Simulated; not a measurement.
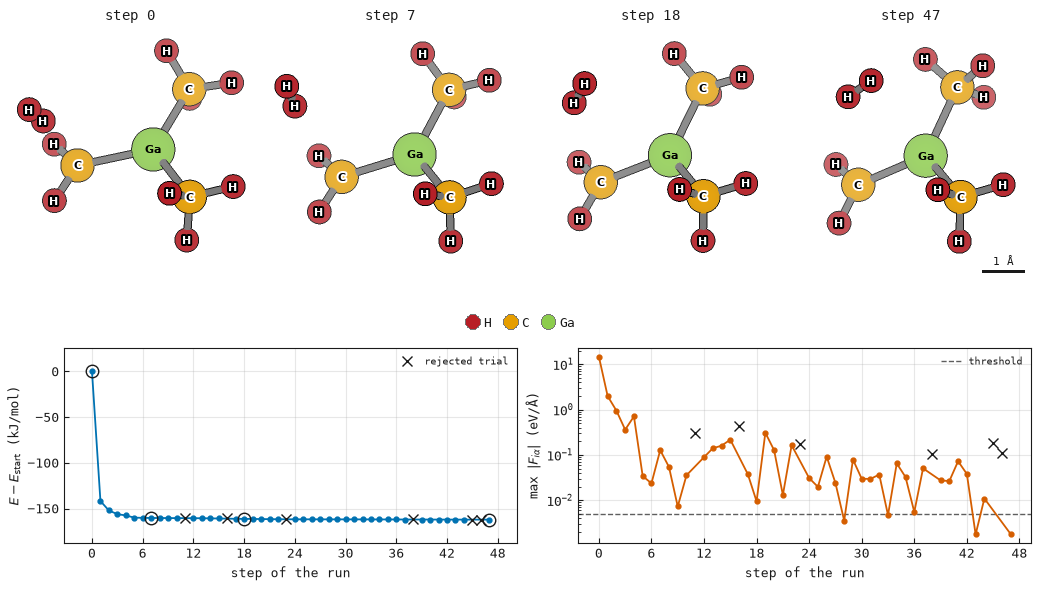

Frames of a relaxation of C3H10Ga (multiplicity 2) (started from a transition state, displaced along its imaginary mode), marked on the history of the run. The picture is a ball-and-stick view, seen from a free direction.

Level of theory: UKS PBE0-D4/def2-TZVP.

Input file:
```yaml
crystal:
  periodic: [false, false, false]
  atoms:
    - {symbol: H, position_ang: [0.260784, -2.487462, -0.336629]}
    - {symbol: C, position_ang: [1.305582, -1.079171, 0.223108]}
    - {symbol: Ga, position_ang: [0.009806, 0.344029, 0.062176]}
    - {symbol: C, position_ang: [-1.079886, 0.769313, 1.639937]}
    - {symbol: C, position_ang: [-0.054627, 1.322727, -1.639702]}
    - {symbol: H, position_ang: [0.059274, -2.961078, -0.487732]}
    - {symbol: H, position_ang: [1.494661, -1.631094, 1.158240]}
    - {symbol: H, position_ang: [2.028380, -1.340073, -0.559400]}
    - {symbol: H, position_ang: [-1.723588, 1.634032, 1.474118]}
    - {symbol: H, position_ang: [-1.708041, -0.083758, 1.910634]}
    - {symbol: H, position_ang: [-0.437103, 0.976698, 2.499896]}
    - {symbol: H, position_ang: [-0.826194, 2.093418, -1.642798]}
    - {symbol: H, position_ang: [-0.238836, 0.639367, -2.472335]}
    - {symbol: H, position_ang: [0.909788, 1.803051, -1.829412]}
basis:
  gaussian: {orbitals: def2-TZVP}
magnetization: {spin_polarized: true, initial_magnetization: 1}
hamiltonian: {xc: pbe0, dispersion: d4}
relax: {f_tol: 0.005, max_steps: 200}
```

Command:
```bash
dft run in.yaml --threads 4 --pin off --events-out ev --progress --plain --max-ram 46080MiB --backend cuda --devices 0, --max-vram 37GiB
```

What happens along the run?

Answer. Over 41 accepted moves (47 points after the start) the energy falls by 162.1 kJ/mol. Largest force component: 15 eV/Å at the start, 0.0018 eV/Å at the end. The line search rejected the trial steps at points 11, 16, 23, 38, 45, 46 of the run, counted from 0. The forces were under the threshold at step 28 (counted from 0), but the run went on from there. The atom that moves furthest after the best rigid fit is H6 (1.79 Å). By element the largest moves are H 1.79 Å, C 0.70 Å, Ga 0.29 Å. Some distances before and after: H1–H6 0.536 → 0.748 Å, C2–Ga3 1.931 → 1.949 Å, C2–H7 1.102 → 1.088 Å, Ga3–C4 1.964 → 1.972 Å. Bond angles that change, for instance: C4–Ga3–C5 124.7° → 122.7°. Among other motions, groups turn about Ga3–C5 by about 25°. The run took about 90 s of wall time on a shared GPU. From step 0 to 7: H6 moves most (0.86 Å), energy −160.3 kJ/mol. From step 7 to 18: H6 moves most (0.87 Å), energy −1.01 kJ/mol. From step 18 to 47: H12 moves most (0.65 Å), energy −0.79 kJ/mol.

Hardware used: one NVIDIA H100 GPU, with 4 threads of AMD EPYC 7R13. The host and GPU were shared with other jobs. The program was a development build.
